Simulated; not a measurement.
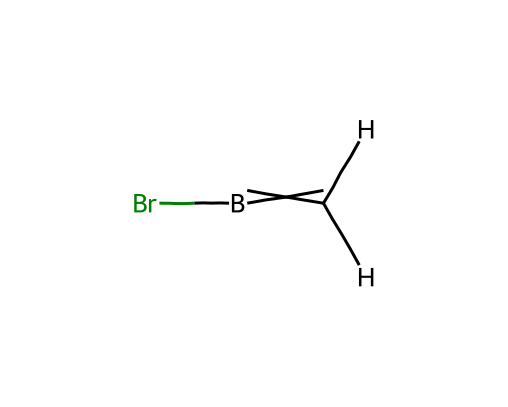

A structural formula.

Question: Transcribe the drawing into SMILES.

Answer: C=BBr

Question: Give the formula, hydrogens included.

Answer: CH2BBr.

The parts below concern this one geometry. Atoms keep their numbers from picture to picture. Computed geometry: PBE0-D4/def2-TZVP optimisation. No frequency run is at hand to confirm it as a minimum.

### Shape

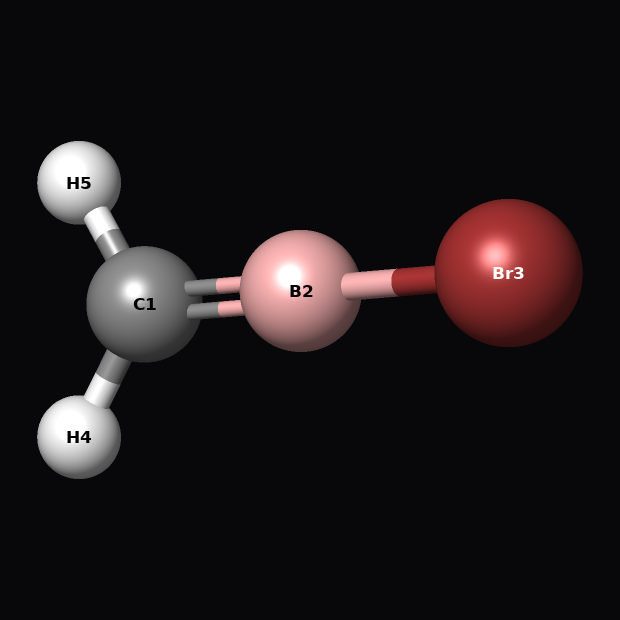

Numbered structure. No frequency run is at hand to confirm it as a minimum.

Which atoms are bonded, and how long are the bonds?

```csv
bond,length (Å),order
C1–B2,1.378,double
C1–H4,1.085,single
C1–H5,1.085,single
B2–Br3,1.833,single
```

### Electronic properties

No frequency run is at hand to confirm it as a minimum. Method: RKS PBE0-D4/def2-TZVPP.

Question: What is the HOMO energy (Kohn–Sham orbital)?

Answer: −6.53 eV.

Question: What is the LUMO energy (Kohn–Sham orbital)?

Answer: −1.34 eV.

### Dipole moment

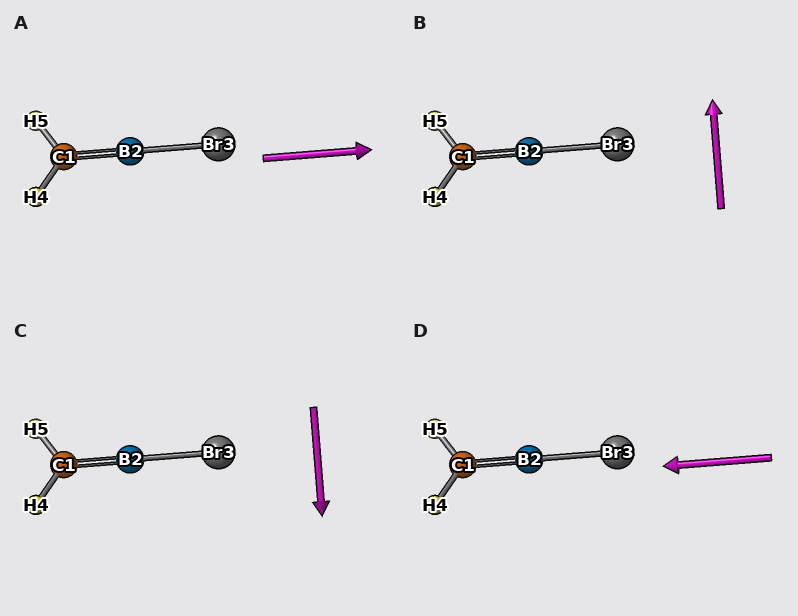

The same molecule four times, each with an arrow. No frequency run is at hand to confirm it as a minimum. Level of theory: RKS PBE0-D4/def2-TZVP.

Question: Which arrow points along the dipole moment, from the negative to the positive end?

Answer: A. The dipole moment is 0.81 D; it points from the side of H4, H5 to the side of Br3 (the outermost atoms at the two ends).

### Charges

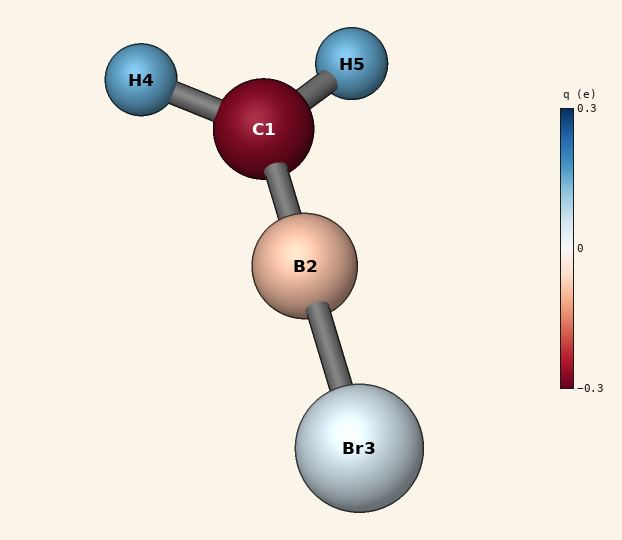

Atoms are coloured by their Mulliken charges. No frequency run is at hand to confirm it as a minimum. Level of theory: RKS PBE0-D4/def2-TZVP.

Give the Mulliken charges atom by atom.

```csv
atom,value (e)
C1,−0.28
B2,−0.09
Br3,0.05
H4,0.16
H5,0.16
```

Mulliken values depend strongly on the basis set and can even reverse the polarity of a bond.

Wall time of the runs with 5 atoms in the input: PBE0-D4/def2-TZVPP, 1.4 s; PBE0-D4/def2-TZVP relaxation, 11 s. They ran on 2 threads of Arm Neoverse V2. Launch command: `dft run in.yaml --threads 2 --pin off --events-out ev --progress --plain --max-ram 4352MiB`. Each time covers all that its run computed. The hosts were shared, so the times are rough. The program was a development build.
